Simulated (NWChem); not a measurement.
Energy and gradient calculation of CH3FSSn

The run: energy and gradient calculation of CH3FSSn. Method and program: HF/3-21G, RHF (NWChem 7.3.0).

The geometry comes from this level: PBE0-D4/def2-TZVP.

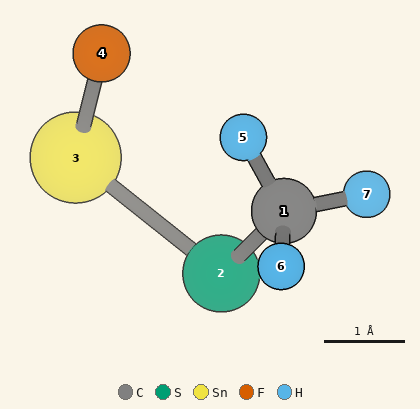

The input geometry (ball-and-stick view, seen at a tilt; atoms are numbered from 1 in the order of the input). Sticks mark near contacts. Bond lengths as drawn: C–H 1.09 Å, C–S 1.82 Å, F–Sn 1.96 Å and S–Sn 2.41 Å.

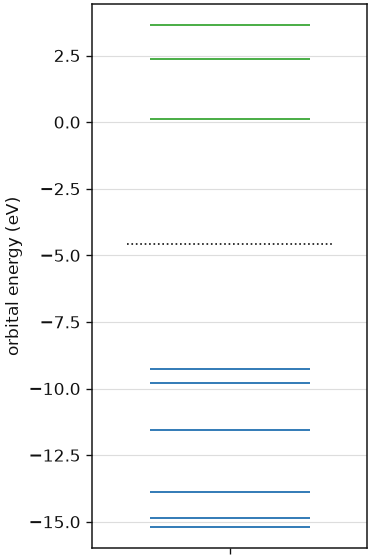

Orbital energies near the frontier; the dotted line parts filled from empty levels, and levels within 0.02 eV of each other stand side by side. Highest filled −9.28 eV, lowest empty 0.14 eV, 9.42 eV apart.

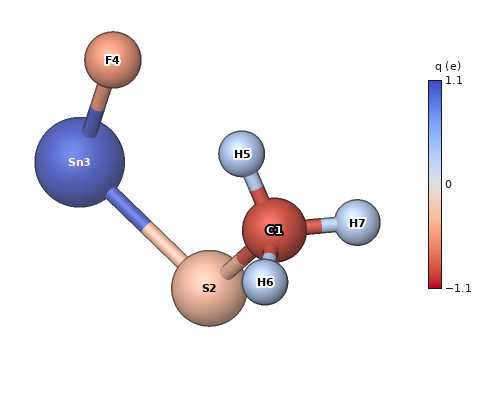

Mulliken charges, as the colour of each atom (ball-and-stick view, seen at a tilt; atoms are numbered from 1 in the order of the input). By element: C −0.89, S −0.38, Sn +1.07, F −0.58 and H +0.25 to +0.27 e.

These pictures come from the run below.

**The input**
```python
from ase import Atoms
from ase.calculators.nwchem import NWChem

mol = Atoms(['C', 'S', 'Sn', 'F', 'H', 'H', 'H'], positions=[
    [-0.828400, -0.052500, 0.403600],
    [-0.179200, -1.250600, -0.797100],
    [2.017000, -0.434900, -1.369300],
    [1.955600, 1.137900, -0.208200],
    [-0.105300, 0.739000, 0.594100],
    [-1.746700, 0.374000, 0.001500],
    [-1.051800, -0.580800, 1.329800],
])

calc = NWChem(
    label='job',
    theory='scf',
    memory='2200 mb',
    basis='3-21G',
    basispar='spherical bse',
    scf={'nopen': '0', 'rhf': None, 'thresh': '1e-08', 'maxiter': '80'},
)
mol.calc = calc

forces = mol.get_forces()
print(f"energy = {mol.get_potential_energy():.6f} eV")
print("forces (eV/A):")
for s, f in zip(mol.symbols, forces):
    print(f"{s:2s} {f[0]:10.5f} {f[1]:10.5f} {f[2]:10.5f}")
print("dipole (e A):", mol.get_dipole_moment().round(4))
```

**File job.nwi**
```
title "job"

permanent_dir job

scratch_dir job

start job

geometry units angstrom nocenter noautosym noautoz
  C  -8.2840000000000003e-01 -5.2499999999999998e-02 4.0360000000000001e-01
  S  -1.7920000000000000e-01 -1.2505999999999999e+00 -7.9710000000000003e-01
  Sn 2.0169999999999999e+00 -4.3490000000000001e-01 -1.3693000000000000e+00
  F  1.9556000000000000e+00 1.1378999999999999e+00 -2.0820000000000000e-01
  H  -1.0530000000000000e-01 7.3899999999999999e-01 5.9409999999999996e-01
  H  -1.7466999999999999e+00 3.7400000000000000e-01 1.5000000000000000e-03
  H  -1.0518000000000001e+00 -5.8079999999999998e-01 1.3298000000000001e+00
end

memory 2200 mb

basis spherical bse noprint
   * library 3-21G
end

scf
  nopen 0
  rhf
  thresh 1e-08
  maxiter 80
end

task scf gradient
```

Command:
```bash
export ASE_NWCHEM_COMMAND="nwchem PREFIX.nwi > PREFIX.nwo"
python run.py
```

**What the program printed**
```
energy = -177696.316942 eV
forces (eV/A):
C    -0.91727    1.31702    1.42727
S    -0.21582   -1.27959   -0.80357
Sn    1.10542    1.09832    0.20584
F    -0.17077   -0.91274   -0.56461
H    -0.19890   -0.32931   -0.13370
H     0.33435   -0.13370    0.19427
H     0.06299    0.23999   -0.32550
dipole (e A): [ 0.3026  0.0459 -0.1269]
```

**Key numbers**

```tsv
quantity	value
outcome	converged
total energy	−6530.219254 hartree
basis functions	68
largest force	2.148 eV/Å
HOMO	−9.28 eV
LUMO	0.14 eV
dipole moment	1.59 D
hardware	1 thread of Intel Xeon (Granite Rapids), 16 GiB of memory available, shared host
wall time	9 s
peak memory	0.097 GiB
```
